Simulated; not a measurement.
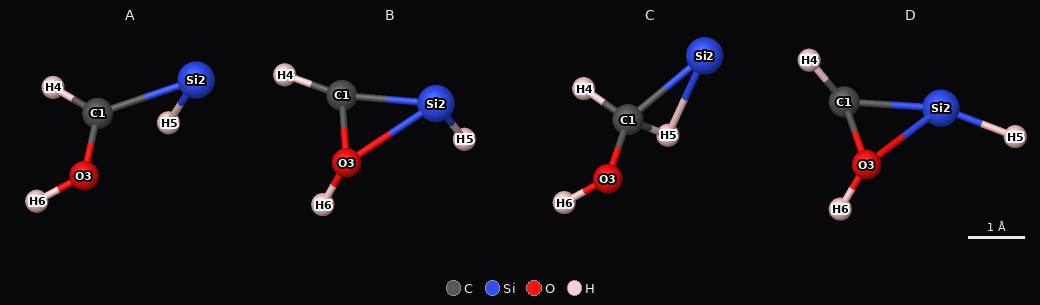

4 geometries from one relaxation of CH₃OSi (charge +1), in shuffled order. A ball-and-stick model, seen at a tilt.

Method: RKS PBE0-D4/def2-TZVP. Set-up: force threshold 0.005 eV/Å; at most 200 steps.

### Order the frames from highest to lowest energy.

D, B, A, C. They are steps 0, 7, 13, 30, at +1.971 eV, +1.363 eV, +0.266 eV relative to the last. H5 moves most after the best rigid fit: 1.61 Å. Largest moves by element: H 1.61 Å, Si 1.20 Å, C 0.90 Å, O 0.28 Å. Near-neighbour distances that change, for instance: C1–H5 3.167 → 1.203 Å, Si2–O3 2.005 → 2.892 Å, Si2–H5 1.444 → 1.901 Å, C1–O3 1.506 → 1.343 Å. Bond angles that change, for instance: Si2–C1–O3 75.4° → 132.6°, Si2–C1–H4 131.8° → 105.3°, C1–O3–H6 108.9° → 112.0°. Groups turn about C1–O3 by about 65°. The energy falls by 1.971 eV in 27 accepted moves (30 points after the start). Largest force component: 2.1 eV/Å at the start, 0.0025 eV/Å at the end. The line search rejected the trial steps at points 3, 12, 21 of the run. The run took 48 s on 2 threads of Arm Neoverse V2 (shared host).
